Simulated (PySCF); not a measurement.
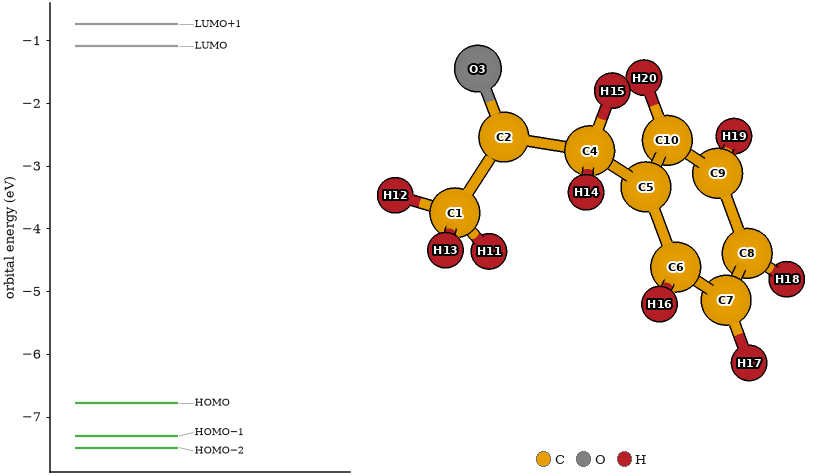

C₉H₁₀O, SMILES CC(=O)Cc1ccccc1. Kohn-Sham orbital energies near the frontier, B3LYP/def2-SVPD with PySCF, at a PBE0-D3(BJ)/def2-SVP geometry (no frequency check), isolated molecule; empty levels in grey, levels within 0.03 eV side by side.

> Where do the frontier orbitals lie?

HOMO at −6.78 eV, LUMO at −1.09 eV, 5.69 eV apart.

> On which atoms do HOMO and LUMO mostly sit?

HOMO: O3 32 %, C8 11 %, C5 10 %. LUMO: C2 23 %, O3 20 %, C5 8 % (Löwdin shares).

> List the levels with the atoms that carry most of them (a dash for levels above zero or within 0.03 eV of another, where shares mean little).

| orbital | energy (eV) | Löwdin shares |
| --- | --- | --- |
| LUMO+1 | −0.75 | C7 22 %, C10 22 %, C9 11 % |
| LUMO | −1.09 | C2 23 %, O3 20 %, C5 8 % |
| HOMO | −6.78 | O3 32 %, C8 11 %, C5 10 % |
| HOMO−1 | −7.31 | C10 22 %, C7 21 %, C6 18 % |
| HOMO−2 | −7.49 | O3 30 %, C5 14 %, C8 14 % |

Known limits of this run: one conformer of a flexible molecule.

Cost: the TDDFT B3LYP/def2-SVPD run behind this (20 atoms in its input) took 9 min of wall time on one thread (processor not recorded).
